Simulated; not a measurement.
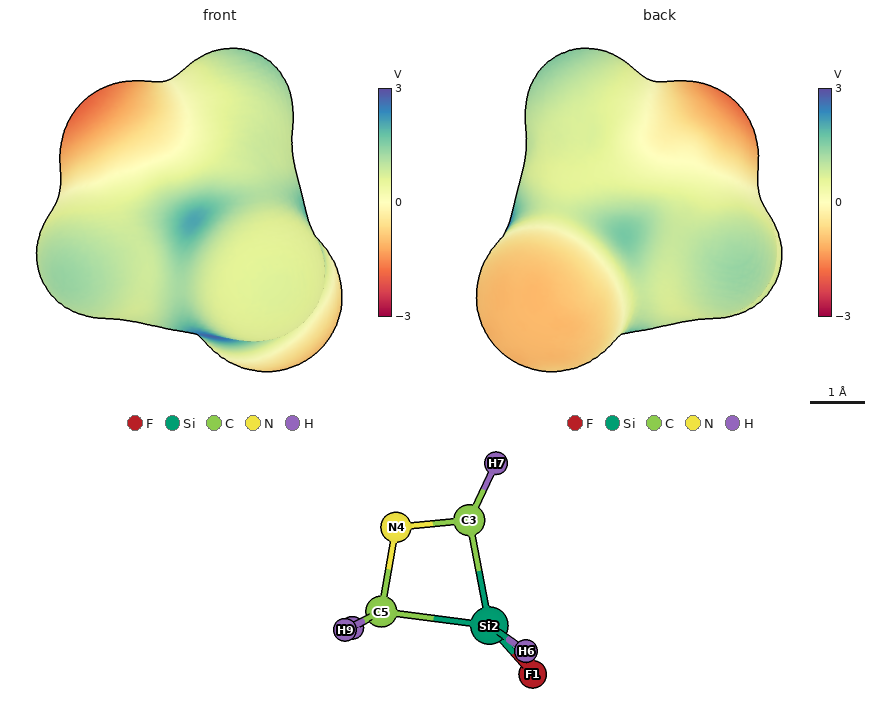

*C2H4FNSi. The electrostatic potential painted on the density surface at 0.004 e/bohr³, seen from the front and from behind; red is negative and blue positive. The bare structure is drawn below in the same view.*

These are results of an electronic-structure code, RKS PBE0/cc-pVDZ, not measurements.

```yaml
atoms:
  - { symbol: F, position_ang: [-1.7694, -0.3130, 1.5763] }
  - { symbol: Si, position_ang: [-0.5933, 0.4080, 0.6731] }
  - { symbol: C, position_ang: [1.1602, -0.2608, 0.6383] }
  - { symbol: N, position_ang: [1.1739, -0.4514, -0.6386] }
  - { symbol: C, position_ang: [-0.2280, -0.2110, -1.0839] }
  - { symbol: H, position_ang: [-0.7489, 1.8814, 0.8986] }
  - { symbol: H, position_ang: [2.0673, -0.4075, 1.2390] }
  - { symbol: H, position_ang: [-0.6972, -1.1635, -1.3738] }
  - { symbol: H, position_ang: [-0.2762, 0.4716, -1.9463] }
```

Question: Which sites attract a positive test charge, and which a negative one?

Answer: A positive charge is drawn to the negative regions and a negative charge to the positive ones. The most negative region (about −1.8 V, or −42 kcal/mol for a unit charge) lies over N4, the most positive (about +2.6 V, or +60 kcal/mol for a unit charge) over Si2. N4 is a likely acceptor of a hydrogen bond.

Time and hardware: the PBE0/cc-pVDZ relaxation behind this (9 atoms in its input) took 23 s of wall time on 2 threads of Intel Xeon Platinum 8375C (Ice Lake), with a peak memory of 0.21 GiB. The command was `dft run input.yaml --threads 2 --pin off --max-ram 3072MiB --backend cpu --events-out ev --progress --plain --runs-dir out`. The host was shared, and the program was a development build.
